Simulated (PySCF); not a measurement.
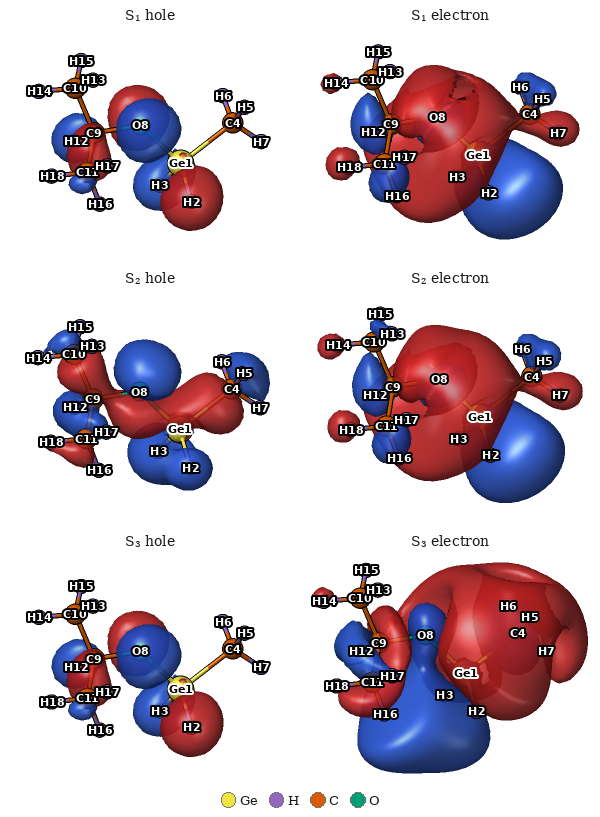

*GeH2Me(OiPr) (C4H12GeO). Leading natural transition orbitals (TDA singlet states).*

PySCF calculation, LC-wPBE/def2-SVP, gas phase; geometry: GFN2-xTB. No frequency check shows the geometry to be a minimum. GFN2-xTB bond lengths at metals and heavier atoms can be off by up to 0.1 Å and shapes distorted, which carries into these values. Without diffuse functions Rydberg states are missing, so the states' numbers hold for this basis only.

Geometry (Å), atoms numbered from 1:

```
Ge1      1.0955   -0.3676   -0.1102
H2       1.1240   -1.5441    0.8461
H3       1.2018   -0.9348   -1.5139
C4       2.4008    1.0275    0.3205
H5       2.2146    1.4108    1.3208
H6       2.3134    1.8538   -0.3795
H7       3.4175    0.6462    0.2822
O8      -0.4259    0.4891    0.0407
C9      -1.7211    0.0669   -0.3342
C10     -2.6762    1.2148   -0.0183
C11     -2.1339   -1.2078    0.3930
H12     -1.7385   -0.1250   -1.4181
H13     -2.6778    1.4048    1.0521
H14     -3.6838    0.9681   -0.3416
H15     -2.3484    2.1171   -0.5279
H16     -1.4691   -2.0241    0.1120
H17     -2.0634   -1.0546    1.4676
H18     -3.1551   -1.4757    0.1345
```

Describe these excited states.

Answer. By state:
- S₁: 7.75 eV (160 nm), f = 0.000 (very weak); the leading pair carries 98 %; hole on O8 (53 %), Ge1 (12 %) and H2 (9 %), electron on Ge1 (46 %), O8 (14 %) and H2 and H3 (7 % each); their centroids lie 1.0 Å apart.
- S₂: 8.54 eV (145 nm), f = 0.077; the leading pair carries 95 %; hole on O8 (46 %), Ge1 (14 %) and C4 (10 %), electron on Ge1 (45 %), O8 (13 %) and H2 and H3 (6 % each); their centroids lie 0.9 Å apart.
- S₃: 8.94 eV (139 nm), f = 0.007; the leading pair carries 96 %; hole on O8 (53 %), Ge1 (13 %) and H2 (9 %), electron on Ge1 (38 %), C4 (14 %) and H2 and H16 (6 % each); their centroids lie 1.0 Å apart.

The PySCF run behind this (18 atoms in its input) needed 13 min of wall time on one thread of AMD EPYC (Zen 3). The host was shared with other jobs.
